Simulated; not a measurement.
# EuZn: single-point calculation (part 1 of 2)

- system: EuZn (Pm-3m, 16 atoms in the cell)
- method: DFT PBEsol, scalar-relativistic, plane waves, PAW, spin-polarised

The structure was built on a prototype by a generator; it need not be a known phase. It belongs to a series of runs on one base structure; here: the perfect crystal in a cell of 16 atoms. Figures and captions count atoms from 1; the log counts them from 0 in places.

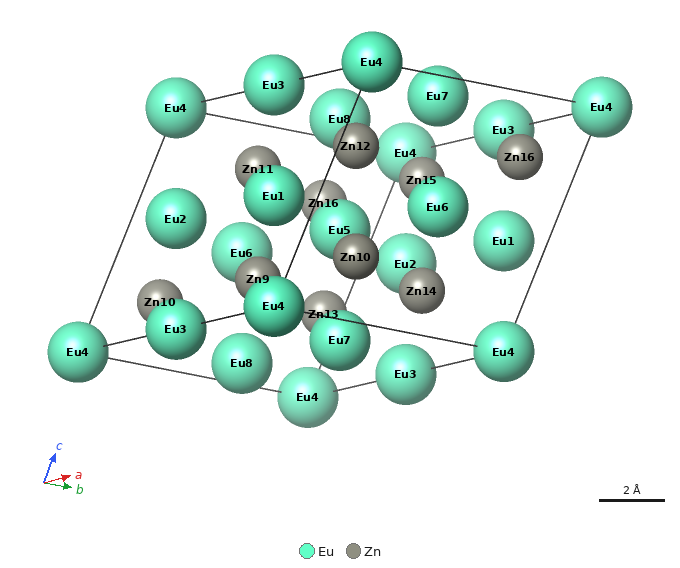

*The structure (spheres-only view of the cell of the calculation, seen at an oblique angle; atoms are numbered from 1 in the order of the input). An atom can appear more than once, as a periodic image.*

### Input file
```yaml
crystal:
  lattice:
    - [0.0, 0.0, -7.2998766984]
    - [7.2998766984, 0.0, -3.6499383492]
    - [0.0, -7.2998766984, -3.6499383492]
  atoms:
    - { symbol: Eu, position: [0.75, 0.0, 0.5], spin: 7.44 }
    - { symbol: Eu, position: [0.25, 0.0, 0.5], spin: 7.44 }
    - { symbol: Eu, position: [0.5, 0.0, 0.0], spin: 7.44 }
    - { symbol: Eu, position: [0.0, 0.0, 0.0], spin: 7.44 }
    - { symbol: Eu, position: [0.5, 0.5, 0.5], spin: 7.44 }
    - { symbol: Eu, position: [0.0, 0.5, 0.5], spin: 7.44 }
    - { symbol: Eu, position: [0.75, 0.5, 0.0], spin: 7.44 }
    - { symbol: Eu, position: [0.25, 0.5, 0.0], spin: 7.44 }
    - { symbol: Zn, position: [0.5, 0.25, 0.25] }
    - { symbol: Zn, position: [0.0, 0.25, 0.25] }
    - { symbol: Zn, position: [0.25, 0.25, 0.75] }
    - { symbol: Zn, position: [0.75, 0.25, 0.75] }
    - { symbol: Zn, position: [0.25, 0.75, 0.25] }
    - { symbol: Zn, position: [0.75, 0.75, 0.25] }
    - { symbol: Zn, position: [0.5, 0.75, 0.75] }
    - { symbol: Zn, position: [0.0, 0.75, 0.75] }
basis:
  ecutwfc: 420
  xc_grid: 2
kpoints:
  mp_grid: { grid: [4, 4, 4], shift: [0.0, 0.0, 0.0] }
hamiltonian:
  xc: pbesol
scf:
  occupations: { method: gaussian, width: 0.05 }
  lower_state_search: "off"
output:
  forces: true
  stress: true
  eigenvalues: true
  populations: true
magnetization:
  spin_polarized: true
```

Hardware: 8 threads of Intel Xeon (Sapphire Rapids), 32 GiB of memory available, shared host.

Launch command:
```bash
dft run input.yaml --threads 8 --pin off --max-ram 14336MiB --backend cpu --events-out ev --progress --plain --runs-dir out
```

### The program's output
```
Eu: projections on atomic orbitals take those of the free atom [Kr 4d10] 4f7 5s2 5p6 5d0 6s2, of charge +0.00 (hamiltonian.pseudopotentials.projection_atoms); the dataset's partial waves leave at most 1.0e-3 of an orbital's norm unspanned inside its sphere
Engine: dft, x86_64-unknown-linux-gnu
Pseudopotentials: kind: paw
Pseudopotential: Eu, paw, valence charge 17, recommended cutoff 420 eV (normal), Eu.paw
Pseudopotential: Zn, paw, valence charge 12, recommended cutoff 420 eV (normal), Zn.paw
Functional definition: PBEsol
  exchange = pbesol_x
  correlation = pbesol_c
Crystal: 16 atoms, lattice volume = 388.997 Å³
Basis set: ecut = 420 eV, 7557 PW (Γ), exchange–correlation on 100×120×120 points (8 copies of the dense FFT grid, shifted against one another)
Bands: 175, of which v1, the nominal top of the filled ones, is band 116 counted from 1 (115 counted from 0)
Symmetry: 128 space group operations
Space group: Pm-3m (ITA 221), of the structure as read, at distance tolerance 7.3e-5 Å
Magnetic group: BNS 221.92 (UNI 1594), of the structure as read, at distance tolerance 7.3e-5 Å
k-points: 13 of 64
Non-local potential: Eu, projectors of the file, l = 0: 3, l = 1: 2, l = 2: 2, l = 3: 3
Non-local potential: Zn, projectors of the file, l = 0: 2, l = 1: 2, l = 2: 3, l = 3: 1
PAW form: soft (Blöchl's): semilocal exchange-correlation on the pseudo side does not see the compensation charge
PAW frozen core: Eu, regenerated for the run's functional, and the local potential with it (the file was generated under x = pbe(κ = 0.804, μ = 0.2195149727645171), c = pbe(β = 0.06672455060314922))
PAW frozen core: Zn, regenerated for the run's functional, and the local potential with it (the file was generated under x = pbe(κ = 0.804, μ = 0.2195149727645171), c = pbe(β = 0.06672455060314922))
PAW one-centre angular grid: Eu, 590 points (default); XC on 64 Gauss nodes
PAW one-centre angular grid: Zn, 590 points (default); XC on 64 Gauss nodes
Initial density: superposition of atomic densities (chi_scale 0.1, normalization cell)
Starting moments: Σ|m| = 59.52 μB on 8 of 16 sites
Initial wavefunctions: pseudopotential atomic-orbital guess
Functional: x = pbesol(κ = 0.804, μ = 0.12345679012345678), c = pbesol(β = 0.046)
SCF iter   1: F=—  HF=-95553.803072 eV  |F-HF|=—  |Δ(HF+E_count)|=         —  Δρ=2.78e-1 (↑2.78e-1 ↓2.10e-1)  dr2=3.11e1  dr2_m=2.10e2  M=63.321 μB ∫|m|=63.376 μB  β_m=1.00  ethr=3.10e-3  ⟨swp⟩=6.0  Hψ=18093  notcnv=0  defer=27
preconditioner: auto → Kerker (q_TF=auto, 2.503 Å⁻¹)  [metal: Δε(μ)=0.014 eV  Ē_g=9.053 eV  σ=0.050 eV  W_gap=0.16  n_scr=98 (ndim 8)  ℏωp=27.7 eV  f_vac=0.000  D(μ)=16.66/eV (n_scr^D=150)]
spin=Collinear: Kerker preconditioning applied to the charge; magnetization (m = ρ↑ − ρ↓) channel mixes plain (no charge-response kernel on spin).
SCF iter   2: F=—  HF=-95502.589156 eV  |F-HF|=—  |Δ(HF+E_count)|=    5.12e1  Δρ=3.35e-2 (↑3.35e-2 ↓2.24e-2)  dr2=3.12e0  dr2_m=2.38e0  M=59.309 μB ∫|m|=59.348 μB  β_m=1.00  ethr=3.10e-3  ⟨swp⟩=3.5  Hψ=11707  notcnv=0  defer=590
SCF iter   3: F=—  HF=-95527.555840 eV  |F-HF|=—  |Δ(HF+E_count)|=    2.50e1  Δρ=1.07e-2 (↑1.07e-2 ↓7.37e-3)  dr2=1.41e0  dr2_m=6.53e-2  M=57.510 μB ∫|m|=57.557 μB  β_m=0.30  ethr=1.35e-3  ⟨swp⟩=3.2  Hψ=7826  notcnv=0  defer=616
SCF iter   4: F=—  HF=-95546.438496 eV  |F-HF|=—  |Δ(HF+E_count)|=    1.89e1  Δρ=3.52e-2 (↑3.52e-2 ↓6.49e-3)  dr2=3.28e0  dr2_m=1.36e0  M=55.759 μB ∫|m|=55.769 μB  β_m=0.30  ethr=6.10e-4  ⟨swp⟩=4.2  Hψ=11515  notcnv=0  defer=609
SCF iter   5: F=—  HF=-95557.627553 eV  |F-HF|=—  |Δ(HF+E_count)|=    1.12e1  Δρ=9.47e-3 (↑9.47e-3 ↓5.33e-3)  dr2=1.99e-1  dr2_m=1.41e-1  M=56.315 μB ∫|m|=56.333 μB  β_m=1.00  ethr=6.10e-4  ⟨swp⟩=2.5  Hψ=7853  notcnv=0  defer=620
SCF iter   6: F=—  HF=-95563.220913 eV  |F-HF|=—  |Δ(HF+E_count)|=    5.59e0  Δρ=8.57e-3 (↑8.57e-3 ↓2.44e-3)  dr2=2.07e-1  dr2_m=7.83e-2  M=56.590 μB ∫|m|=56.606 μB  β_m=1.00  ethr=8.57e-5  ⟨swp⟩=2.6  Hψ=8409  notcnv=0  defer=620
SCF iter   7: F=—  HF=-95565.362230 eV  |F-HF|=—  |Δ(HF+E_count)|=    2.14e0  Δρ=1.06e-2 (↑1.06e-2 ↓2.19e-3)  dr2=4.80e-1  dr2_m=7.46e-2  M=56.648 μB ∫|m|=56.663 μB  β_m=1.00  ethr=8.57e-5  ⟨swp⟩=2.7  Hψ=9053  notcnv=0  defer=625
SCF iter   8: F=—  HF=-95566.336379 eV  |F-HF|=—  |Δ(HF+E_count)|=   9.74e-1  Δρ=5.12e-3 (↑5.12e-3 ↓1.78e-3)  dr2=1.18e-1  dr2_m=1.71e-2  M=56.301 μB ∫|m|=56.315 μB  β_m=1.00  ethr=8.57e-5  ⟨swp⟩=3.2  Hψ=8698  notcnv=0  defer=628
SCF iter   9: F=—  HF=-95566.731040 eV  |F-HF|=—  |Δ(HF+E_count)|=   3.95e-1  Δρ=4.31e-3 (↑4.31e-3 ↓1.02e-3)  dr2=7.60e-2  dr2_m=1.25e-2  M=56.233 μB ∫|m|=56.247 μB  β_m=1.00  ethr=5.09e-5  ⟨swp⟩=2.8  Hψ=6793  notcnv=0  defer=624
SCF iter  10: F=—  HF=-95566.879196 eV  |F-HF|=—  |Δ(HF+E_count)|=   1.48e-1  Δρ=1.02e-3 (↑1.02e-3 ↓5.53e-4)  dr2=1.82e-3  dr2_m=2.04e-3  M=56.023 μB ∫|m|=56.035 μB  β_m=0.30  ethr=3.28e-5  ⟨swp⟩=2.8  Hψ=7241  notcnv=0  defer=624
SCF iter  11: F=—  HF=-95566.944846 eV  |F-HF|=—  |Δ(HF+E_count)|=   6.56e-2  Δρ=4.43e-4 (↑4.43e-4 ↓4.26e-4)  dr2=1.73e-4  dr2_m=6.11e-4  M=56.044 μB ∫|m|=56.056 μB  β_m=0.30  ethr=7.83e-7  ⟨swp⟩=2.1  Hψ=7000  notcnv=0  defer=624
Mixer restart at iter 11: flushing history
spin-set hold released at iteration 11 (site moments contracting): the magnetisation degrees of freedom join the quasi-Newton model from the next iteration; the mixer history was flushed
SCF iter  12: F=—  HF=-95566.978449 eV  |F-HF|=—  |Δ(HF+E_count)|=   3.36e-2  Δρ=4.02e-4 (↑4.02e-4 ↓3.81e-4)  dr2=1.24e-4  dr2_m=5.09e-4  M=56.041 μB ∫|m|=56.053 μB  β_m=0.65  ethr=7.47e-8  ⟨swp⟩=2.4  Hψ=7163  notcnv=0  defer=624
SCF iter  13: F=—  HF=-95567.012968 eV  |F-HF|=—  |Δ(HF+E_count)|=   3.45e-2  Δρ=8.96e-4 (↑8.96e-4 ↓1.24e-4)  dr2=2.40e-3  dr2_m=8.79e-4  M=56.005 μB ∫|m|=56.016 μB  β_m=0.82  ethr=5.36e-8  ⟨swp⟩=3.0  Hψ=10876  notcnv=0  defer=624
SCF iter  14: F=—  HF=-95567.012811 eV  |F-HF|=—  |Δ(HF+E_count)|=   1.57e-4  Δρ=2.75e-4 (↑2.75e-4 ↓6.24e-5)  dr2=2.73e-4  dr2_m=5.91e-5  M=56.044 μB ∫|m|=56.056 μB  β_m=0.74  ethr=5.36e-8  ⟨swp⟩=2.8  Hψ=8395  notcnv=0  defer=624
SCF iter  15: F=—  HF=-95567.012765 eV  |F-HF|=—  |Δ(HF+E_count)|=   4.60e-5  Δρ=6.68e-5 (↑6.68e-5 ↓2.36e-5)  dr2=1.58e-5  dr2_m=3.50e-6  M=56.036 μB ∫|m|=56.048 μB  β_m=0.87  ethr=5.36e-8  ⟨swp⟩=1.5  Hψ=4692  notcnv=0  defer=622
SCF iter  16: F=—  HF=-95567.012326 eV  |F-HF|=—  |Δ(HF+E_count)|=   4.39e-4  Δρ=5.30e-5 (↑5.30e-5 ↓1.65e-5)  dr2=1.10e-5  dr2_m=2.08e-6  M=56.036 μB ∫|m|=56.049 μB  β_m=0.91  ethr=6.80e-9  ⟨swp⟩=2.1  Hψ=6444  notcnv=0  defer=616
SCF iter  17: F=—  HF=-95567.012326 eV  |F-HF|=—  |Δ(HF+E_count)|=   6.68e-7  Δρ=2.93e-5 (↑2.93e-5 ↓9.07e-6)  dr2=3.38e-6  dr2_m=6.16e-7  M=56.036 μB ∫|m|=56.048 μB  β_m=0.76  ethr=4.72e-9  ⟨swp⟩=2.0  Hψ=5004  notcnv=0  defer=616
SCF iter  18: F=—  HF=-95567.012325 eV  |F-HF|=—  |Δ(HF+E_count)|=   8.09e-7  Δρ=7.86e-6 (↑7.86e-6 ↓1.36e-6)  dr2=1.72e-7  dr2_m=6.69e-8  M=56.035 μB ∫|m|=56.047 μB  β_m=0.88  ethr=1.46e-9  ⟨swp⟩=2.0  Hψ=5945  notcnv=0  defer=616
SCF iter  19: F=-95567.012325 eV  HF=-95567.012325 eV  |F-HF|=1.51e-8  |Δ(HF+E_count)|=   5.17e-9  Δρ=2.06e-6 (↑2.06e-6 ↓4.19e-7)  dr2=1.84e-8  dr2_m=3.65e-9  M=56.035 μB ∫|m|=56.047 μB  ethr=4.31e-11  ⟨swp⟩=12.3  Hψ=22144  notcnv=0
SCF 1 converged in 19 iterations: F = -95567.012325 eV  dr2 = 1.84e-8
  greatest PAW one-centre occupation: 1.001 electrons in one spin orbital (limit 2), on the Eu atom at site 7 (counted from 0), in its partial waves of l = 0
```

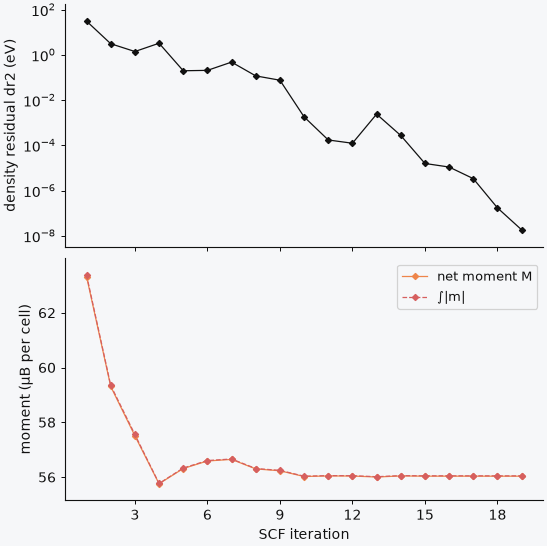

*Convergence of the self-consistent field: density residual dr2 and magnetic moment against the SCF iteration.*

The residual falls unevenly and jumps up by a factor of two or more 3 times on the way down. The net moment goes from 63.3 to 56.0 μB per cell.

```
SCF converged after 19 iterations
Magnetization: 56.0348 μB (144.0174 up, 87.9826 down)
Absolute magnetization: 56.0550 μB (∫|ρ↑−ρ↓|, with the PAW one-centre terms)
Spin contamination: 0.1710 ħ² per cell (⟨S²⟩ above its minimum at these occupations)
Per-site moments (μB) at R_I (Å): [(6.736292608010154, 1.3038874747198725), (6.7362926080101575, 1.3038874747198728), (6.736292608010157, 1.3038874747198723), (6.736292608010155, 1.3038874747198725), (6.736292608010153, 1.303887474719873), (6.7362926080101575, 1.3038874747198728), (6.736292608010154, 1.3038874747198725), (6.7362926080101575, 1.3038874747198728), (0.03953108861062323, 1.303887474719873), (0.03953108861062316, 1.303887474719873), (0.0395310886106221, 1.3038874747198728), (0.03953108861062211, 1.3038874747198725), (0.0395310886106221, 1.3038874747198728), (0.03953108861062211, 1.3038874747198725), (0.03953108861062051, 1.3038874747198723), (0.03953108861062135, 1.3038874747198725)]
Free energy (F): -95567.012325 eV
Harris-Foulkes:  -95567.012325 eV  (|F-HF|=1.51e-8)
Internal energy: -95566.998767 eV  (E = F + TS)
E sigma→0 (E₀):  -95567.005546 eV
Entropy (-TS):   -0.013558 eV (-0.847 meV/atom)
Fermi energy:    11.218772 eV
--- Per-component energies (eV) ---
  E_band       = 397.459699
  E_kinetic    = 3894.760604
  E_local      = -27760.411441  (includes V_loc(G=0)·N_el)
  E_nonlocal   = 8636.261877
  E_hartree    = 11274.753046
  E_xc         = -2512.093627
  E_vxc        = -2062.488115  (∫ρ·V_xc dr)
  E_paw        = -64560.678750  (= ΣΔE_a)
  E_vpaw       = -4860.181477  (= ΣTr[D̂ρ^β])
  E_aug_tail   = -0.002811  (compensation charges beyond the density's cutoff)
  E_ewald      = -24550.661155
  E_core_change = 11.073488  (= ΣΔE_core)
  E_smearing   = -0.013558  (= −TS)
  E_closure    = -0.000000  (closes the sum)
  Σ components = -95567.012325   (vs F -95567.012325, Δ=0.00e0)
--- Forces (eV/Å), atoms counted from 1 ---
  atom   1  Eu     0.00000000    -0.00000000     0.00000000
  atom   2  Eu     0.00000000    -0.00000000    -0.00000000
  atom   3  Eu    -0.00000000    -0.00000000     0.00000000
  atom   4  Eu     0.00000000    -0.00000000    -0.00000000
  atom   5  Eu     0.00000000     0.00000000     0.00000000
  atom   6  Eu    -0.00000000     0.00000000    -0.00000000
  atom   7  Eu     0.00000000    -0.00000000     0.00000000
  atom   8  Eu     0.00000000     0.00000000    -0.00000000
  atom   9  Zn    -0.00000000    -0.00000000     0.00000000
  atom  10  Zn     0.00000000    -0.00000000     0.00000000
  atom  11  Zn     0.00000000    -0.00000000     0.00000000
  atom  12  Zn    -0.00000000     0.00000000     0.00000000
  atom  13  Zn    -0.00000000     0.00000000     0.00000000
  atom  14  Zn    -0.00000000    -0.00000000     0.00000000
  atom  15  Zn    -0.00000000    -0.00000000     0.00000000
  atom  16  Zn    -0.00000000    -0.00000000     0.00000000
  max |Σ_I F_I| component: 1.16e-25 eV/Å
--- Stress (GPa, compression-positive) ---
        0.123265      -0.000000      -0.000000
        0.000000       0.123265       0.000000
        0.000000      -0.000000      -0.204652
  P = ⅓ Tr σ = 0.0140 GPa (0.140 kbar)
--- Band table (eV; the first three rows and the last of 26) ---
```

Run time: the PBEsol single point behind this (16 atoms in its input) took 21 s on 8 threads of Intel Xeon Platinum 8488C (Sapphire Rapids). The machine was shared with other jobs. The program was a development build.
